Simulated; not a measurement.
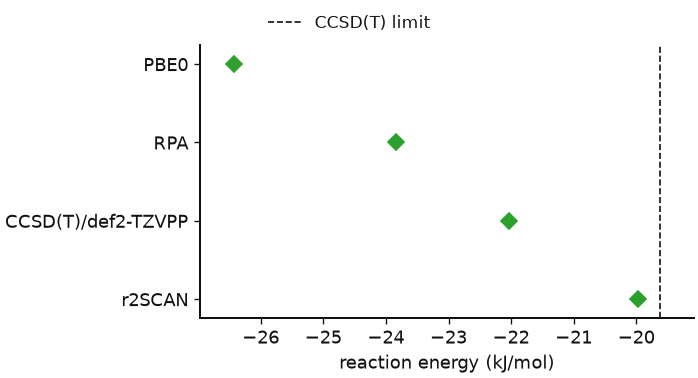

Electronic reaction energy of C₂H₇FSSi (C[Si](C)(F)S) + H₂ ([H][H]) → CH₅FSSi (C[SiH](F)S) + CH₄ (C) (SMILES in brackets) at several levels (functionals in def2-TZVPP unless a basis is named), isolated molecules at PBE0-D4 triple-zeta geometries, minima by their frequencies, no zero-point or thermal terms. The line is frozen-core CCSD(T) at the basis limit (MP2 extrapolated from triple and quadruple zeta, plus CCSD(T) less MP2 in a smaller set). RPA holds a correlation term that converges slowly with the basis, so part of the distance to the limit is basis error. The distance of CCSD(T)/def2-TZVPP to the limit includes basis error.

Question: What range do the values span, the line included?

Answer: From −26.4 kJ/mol (PBE0) to −19.6 kJ/mol (CCSD(T) limit).

Question: What do zero-point energy and temperature add?

Answer: Zero-point change 17.4 kJ/mol; at 298.15 K and 1 bar the CCSD(T) limit plus thermal terms gives an enthalpy of reaction of −6.4 and a free energy of −9.9 kJ/mol (harmonic PBE0-D4 modes, ideal gas).
